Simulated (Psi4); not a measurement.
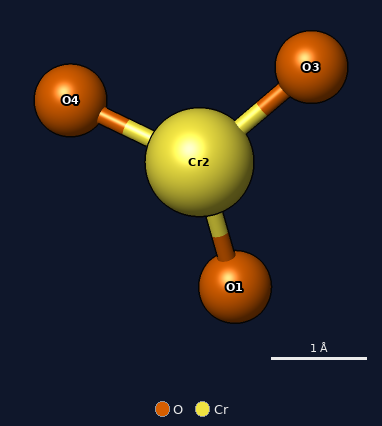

*The structure as given in the input (ball-and-stick view, seen at a tilt; atoms are numbered from 1 in the order of the input). Sticks mark near contacts.*

Bond lengths as drawn: Cr–O 1.56 Å.

# CrO₃ (charge +1): single-point calculation

System: CrO₃ (chromic anhydride), charge +1, multiplicity 2.
Method: OMP2/def2-SVP, UHF (Psi4 1.11).

The run did not end well. The geometry is that of the parent species in another charge or spin state. The geometry comes from this level: PBE0-D4/def2-TZVP.

**Input (job.py)**
```python
import psi4

psi4.set_memory(1600000000)
psi4.set_num_threads(1)
psi4.set_output_file('output.dat', False)

m = psi4.geometry("""
1 2
O     -1.163680    -0.584640     0.796540
Cr     0.035750     0.194420     0.166920
O      1.408990    -0.550380     0.205610
O     -0.281060     0.940610    -1.169070
symmetry c1
no_reorient
no_com
""")

options = {'reference': 'uhf', 'puream': True, 'e_convergence': 1e-09, 'd_convergence': 1e-06, 'scf_type': 'pk', 'num_frozen_docc': 8, 'maxiter': 150, 'damping_percentage': 30, 'guess': 'sap'}
psi4.set_options(options)

E = psi4.energy("omp2/def2-SVP")
print('E =', round(E, 9))
```

Machine: 1 thread of Intel Xeon (Granite Rapids), 12 GiB of memory available, shared host.

Launch command:
```bash
python job.py
```

**The program's output**
```
Psi4 1.11 release

   => Loading Basis Set <=

    Name: DEF2-SVP
    Role: ORBITAL
    Keyword: BASIS

         ---------------------------------------------------------
                                   SCF
                              UHF Reference
                        1 Threads,   1525 MiB Core
         ---------------------------------------------------------

  ==> Geometry <==

    Molecular point group: c1
    Full point group: C1

    Geometry (in Angstrom), charge = 1, multiplicity = 2:

       Center              X                  Y                   Z               Mass
    ------------   -----------------  -----------------  -----------------  -----------------
         O           -1.163680000000    -0.584640000000     0.796540000000    15.994914619570
         CR           0.035750000000     0.194420000000     0.166920000000    51.940506230000
         O            1.408990000000    -0.550380000000     0.205610000000    15.994914619570
         O           -0.281060000000     0.940610000000    -1.169070000000    15.994914619570

  Running in c1 symmetry.

  Rotational constants: A =      0.28300  B =      0.28300  C =      0.15123 [cm^-1]
  Rotational constants: A =   8484.06950  B =   8483.98703  C =   4533.80465 [MHz]
  Nuclear repulsion =  233.538852944693843

  Charge       = 1
  Multiplicity = 2
  Electrons    = 47
  Nalpha       = 24
  Nbeta        = 23

  ==> Algorithm <==

  SCF Algorithm Type is PK.
  DIIS enabled.
  MOM disabled.
  Fractional occupation disabled.
  Guess Type is SAP.
  Energy threshold   = 1.00e-09
  Density threshold  = 1.00e-06
  Integral threshold = 1.00e-12

  ==> Primary Basis <==

  Basis Set: DEF2-SVP
    Blend: DEF2-SVP
    Number of shells: 29
    Number of basis functions: 73
    Number of Cartesian functions: 81
    Spherical Harmonics?: true
    Max angular momentum: 3

  ==> Integral Setup <==

  Using in-core PK algorithm.
   Calculation information:
      Number of atoms:                   4
      Number of AO shells:              29
      Number of primitives:             65
      Number of atomic orbitals:        81
      Number of basis functions:        73

      Integral cutoff                 1.00e-12
      Number of threads:                 1

  Performing in-core PK
  Using 7298102 doubles for integral storage.
  We computed 87806 shell quartets total.
  Whereas there are 94830 unique shell quartets.

  ==> DiskJK: Disk-Based J/K Matrices <==

    J tasked:                  Yes
    K tasked:                  Yes
    wK tasked:                  No
    Memory [MiB]:             1144
    Schwarz Cutoff:          1E-12

  Minimum eigenvalue in the overlap matrix is 1.9428075459E-02.
  Reciprocal condition number of the overlap matrix is 5.7396565623E-03.
    Using symmetric orthogonalization.

  ==> Pre-Iterations <==

  ==> SAP guess <==

   => Molecular Quadrature <=

    Radial Scheme          =       TREUTLER
    Pruning Scheme         =           NONE
    Nuclear Scheme         =       TREUTLER

    Blocking Scheme        =         OCTREE
    BS radius alpha        =              1
    Pruning alpha          =              1
    Radial Points          =             75
    Spherical Points       =            302
    Total Points           =          87873
    Total Blocks           =            720
    Max Points             =            256
    Max Functions          =             72
    Weights Tolerance      =       1.00E-15

   -------------------------------------------------------
    Irrep   Nso     Nmo     Nalpha   Nbeta   Ndocc  Nsocc
   -------------------------------------------------------
     A         73      73      24      23      23       1
   -------------------------------------------------------
    Total      73      73      24      23      23       1
   -------------------------------------------------------

  ==> Iterations <==

                        Total Energy        Delta E     RMS |[F,P]|

   @UHF iter   1: -1266.49957094110550   -1.26650e+03   1.03562e-02 ADIIS/DIIS
   @UHF iter   2: -1266.53831692690960   -3.87460e-02   1.02578e-02 ADIIS/DIIS/DAMP=30%
   @UHF iter   3: -1264.09091357392481    2.44740e+00   6.33982e-03 ADIIS/DIIS/DAMP=30%
   @UHF iter   4: -1267.17180570429423   -3.08089e+00   2.43442e-03 ADIIS/DIIS/DAMP=30%
   @UHF iter   5: -1266.48830343213604    6.83502e-01   1.61901e-03 ADIIS/DIIS/DAMP=30%
   @UHF iter   6: -1266.71760435841384   -2.29301e-01   1.33878e-03 ADIIS/DIIS/DAMP=30%
   @UHF iter   7: -1266.65574414111484    6.18602e-02   1.76607e-03 ADIIS/DIIS/DAMP=30%
   @UHF iter   8: -1266.71753696084988   -6.17928e-02   1.94644e-03 ADIIS/DIIS/DAMP=30%
   @UHF iter   9: -1266.75703257993132   -3.94956e-02   2.00252e-03 ADIIS/DIIS/DAMP=30%
   @UHF iter  10: -1266.69344648480910    6.35861e-02   2.48222e-03 ADIIS/DIIS/DAMP=30%
[... 130 lines of further cycles ...]
   @UHF iter 141: -1266.80117474074382    2.03104e-02   1.15749e-03 ADIIS/DIIS/DAMP=30%
   @UHF iter 142: -1266.76298641037420    3.81883e-02   8.59874e-04 ADIIS/DIIS/DAMP=30%
   @UHF iter 143: -1266.80254885532349   -3.95624e-02   7.36368e-04 ADIIS/DIIS/DAMP=30%
   @UHF iter 144: -1266.80100550326347    1.54335e-03   7.38360e-04 ADIIS/DIIS/DAMP=30%
   @UHF iter 145: -1266.83362602488228   -3.26205e-02   7.98767e-04 ADIIS/DIIS/DAMP=30%
   @UHF iter 146: -1266.88080365107726   -4.71776e-02   9.27798e-04 ADIIS/DIIS/DAMP=30%
   @UHF iter 147: -1266.81568611773650    6.51175e-02   7.89704e-04 ADIIS/DIIS/DAMP=30%
   @UHF iter 148: -1266.80530701653015    1.03791e-02   7.75982e-04 ADIIS/DIIS/DAMP=30%
   @UHF iter 149: -1266.83673097723681   -3.14240e-02   8.66454e-04 ADIIS/DIIS/DAMP=30%
   @UHF iter 150: -1266.82206990967870    1.46611e-02   8.70863e-04 ADIIS/DIIS/DAMP=30%

PsiException: Could not converge SCF iterations in 150 iterations.

  Failed to converge.
```

**Standard output**
```
psi4.driver.p4util.exceptions.SCFConvergenceError: Could not converge SCF iterations in 150 iterations.
```

**What the run reported**

- outcome: not converged
- wall time: 5.7 s
- peak memory: 0.25 GiB

**Diagnosis**

The run did not converge: “psi4.driver.p4util.exceptions.SCFConvergenceError: Could not converge SCF iterations in 150 iterations.” Its last values are not results.
